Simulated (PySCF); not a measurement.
# Run report: C6H4O, excited-state calculation

The run: excited-state calculation of C6H4O. Method and program: TDA PBE0/6-31G, vertical, gas phase, core orbitals frozen in the response (PySCF 2.14.0).

The geometry comes from this level: GFN2-xTB. It belongs to a series of runs on one base structure; here: PBE0/6-31G; 12 states, TDA.

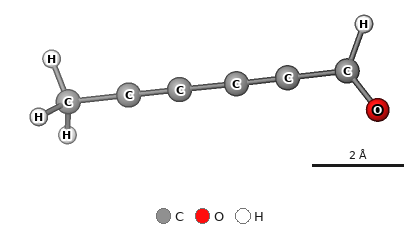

**Figure 1.** The input geometry (ball-and-stick view, seen at a tilt).

Results in brief:

| quantity | value |
| --- | --- |
| outcome | converged |
| total energy | −305.681655 hartree |
| HOMO | −7.40 eV |
| LUMO | −2.10 eV |
| dipole moment | 5.15 D |
| mean polarisability | 70.94 a.u. |
| lowest singlet excitation | 3.57 eV |
| hardware | 1 CPU thread, shared host |
| wall time | 5.1 s |
| peak memory | 0.46 GiB |

Notes:

Settings noted for this run: PBE0/6-31G; 12 states, TDA.

Input file:
```
{"job": {"kind": "uv", "xc": "PBE0", "basis": "6-31G", "nstates": 12, "ntriplets": 5, "tda": true}, "charge": 0, "multiplicity": 1}
C     -2.989974    -0.268097     0.361301
C     -1.565740    -0.180045     0.189793
C     -0.366799    -0.109318     0.047456
C      0.973593    -0.028107    -0.103530
C      2.176612     0.043538    -0.256890
C      3.580144     0.130644    -0.433051
O      4.396015     0.281648     0.441161
H     -3.480459    -0.400709    -0.603405
H     -3.232559    -1.115173     1.003602
H     -3.363454     0.643881     0.827737
H      3.878045     0.044330    -1.500136
```

The first line tells a small driver script what to run in PySCF; the rest is the geometry in Å.

Launch command:
```bash
OMP_NUM_THREADS=1 python <driver script> task.json out
```

Output:
```
coarse grid: 10088 points
cycle   1  E = -305.6063005703  dE =  1.365e+00  |g| = 7.655e-01  |ddm| = 5.450e+00
cycle   2  E = -305.0708699847  dE =  5.354e-01  |g| = 1.752e+00  |ddm| = 1.681e+01
cycle   3  E = -305.7374623414  dE = -6.666e-01  |g| = 1.077e-01  |ddm| = 1.242e+01
cycle   4  E = -305.7395937486  dE = -2.131e-03  |g| = 8.166e-02  |ddm| = 2.918e-01
cycle   5  E = -305.7409228559  dE = -1.329e-03  |g| = 4.439e-02  |ddm| = 1.522e-01
cycle   6  E = -305.7413832636  dE = -4.604e-04  |g| = 8.084e-03  |ddm| = 6.861e-02
cycle   7  E = -305.7413982519  dE = -1.499e-05  |g| = 2.441e-03  |ddm| = 2.466e-02
cycle   8  E = -305.7413995523  dE = -1.300e-06  |g| = 6.715e-04  |ddm| = 1.129e-02
final grid: 99944 points
cycle   9  E = -305.6816339917  dE = -2.435e-06  |g| = 9.543e-03  |ddm| = 1.063e-01
cycle  10  E = -305.6815732897  dE =  6.070e-05  |g| = 1.941e-02  |ddm| = 1.122e-01
cycle  11  E = -305.6816542834  dE = -8.099e-05  |g| = 1.704e-03  |ddm| = 9.129e-02
cycle  12  E = -305.6816549698  dE = -6.864e-07  |g| = 2.954e-04  |ddm| = 7.037e-03
cycle  13  E = -305.6816549872  dE = -1.739e-08  |g| = 1.457e-04  |ddm| = 8.942e-04
cycle  14  E = -305.6816549927  dE = -5.585e-09  |g| = 3.050e-05  |ddm| = 2.272e-04
cycle  15  E = -305.6816549930  dE = -2.269e-10  |g| = 1.034e-05  |ddm| = 1.019e-04
```

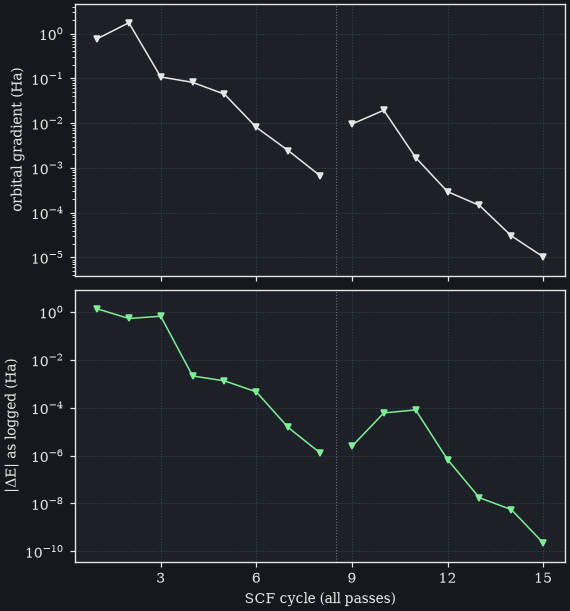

**Figure 2.** Convergence of the self-consistent field: orbital gradient and size of the energy change against the SCF cycle. The dotted line marks the change from a coarse to the final integration grid. The first 8 cycles use a coarse grid, the final grid takes over at cycle 9, and the field converges after 15 cycles in all.

```
converged SCF energy = -305.6816549930

Static polarisability (au): isotropic 70.943, principal 25.646 35.024 152.158

Singlet excitations
state   eV       nm        f      main configurations
  1   3.5740    346.9   0.00003   H-2->L 0.96
  2   3.7451    331.1   0.00005   H->L 0.98
  3   4.6079    269.1   0.12916   H-1->L 0.65, H->L+1 0.32
  4   5.1868    239.0   0.00040   H-1->L+1 0.99
  5   5.9952    206.8   0.01042   H-2->L+1 0.97
  6   6.4349    192.7   0.00027   H-4->L 0.84, H->L+2 0.13
  7   6.9722    177.8   0.57744   H-1->L+2 0.36, H-3->L 0.33, H->L+1 0.17
  8   7.0995    174.6   0.00065   H->L+2 0.85, H-4->L 0.13
  9   7.1466    173.5   0.45638   H-3->L 0.42, H-4->L+1 0.22, H-1->L+2 0.10
 10   7.4352    166.8   0.00287   H-2->L+2 0.94
 11   7.6960    161.1   0.00003   H-3->L+1 0.94
 12   8.8268    140.5   1.96202   H-4->L+1 0.27, H->L+1 0.15, H-1->L+2 0.12

Triplet excitations (Tamm-Dancoff, eV): 2.9303 3.1470 3.4568 4.1063 4.8157
```

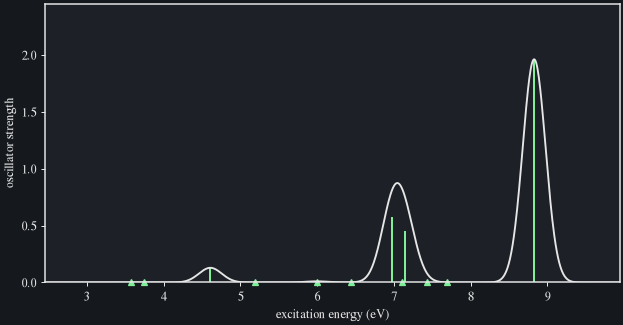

**Figure 3.** Computed excitations as sticks (degenerate states added up, dark ones marked on the axis), with a Gaussian envelope of 0.35 eV full width at half maximum, scaled to the tallest. Of the 12 states the lowest lies at 3.57 eV (f = 0.000); the strongest line is at 8.83 eV, or 140 nm (f = 1.962).

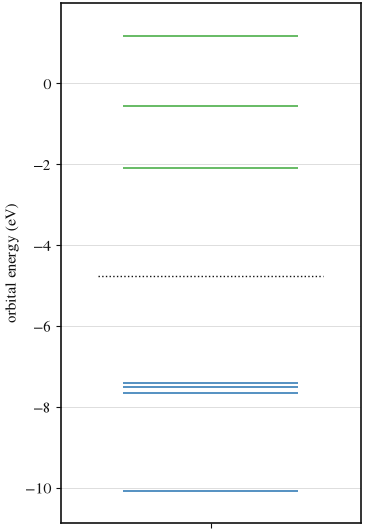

**Figure 4.** Orbital energies near the frontier; the dotted line parts filled from empty levels, and levels within 0.02 eV of each other stand side by side. Highest filled −7.40 eV, lowest empty −2.10 eV, 5.30 eV apart.

Hardware used: one thread of Intel Xeon Platinum 8375C. The machine was shared with other jobs.
